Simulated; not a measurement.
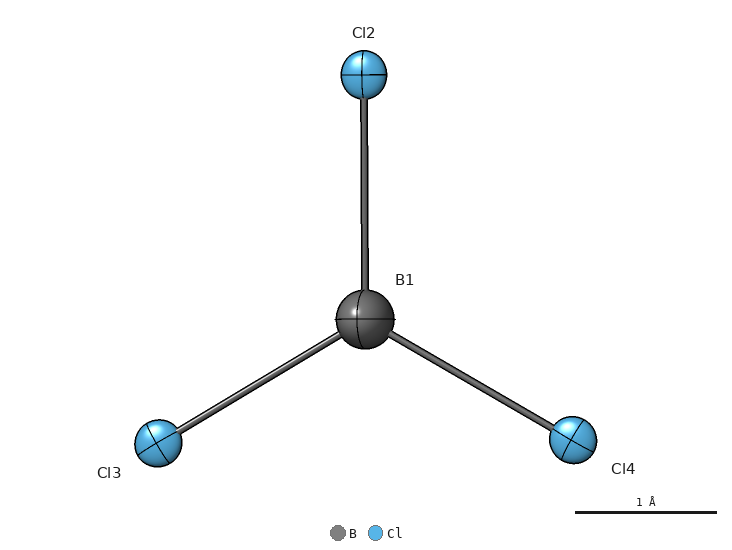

Displacement ellipsoids at the 50 % level, enlarged 3 times, from the internal vibrations of the free molecule (harmonic, no overall translation or rotation; no half-axis is drawn under 0.075 Å). Vibrations computed with RKS PBE0-D4/def2-TZVP. Temperature: 298 K.

**Which atom has the largest mean-square displacement?**

B1, with U_eq = 0.0026 Å².

List U_eq and the three principal root-mean-square amplitudes for each kind of atom.

```tsv
atom	U_eq (Å²)	rms amplitudes (Å)
B1	0.0026	0.045, 0.045, 0.062
Cl2, Cl3, Cl4	0.00089	0.006, 0.035, 0.037
```

Run time: the PBE0-D4/def2-TZVP vibrational analysis behind this (4 atoms in its input) took 44 s on 2 threads of Arm Neoverse N1. The host was shared, so the time is rough. The program was a development build.
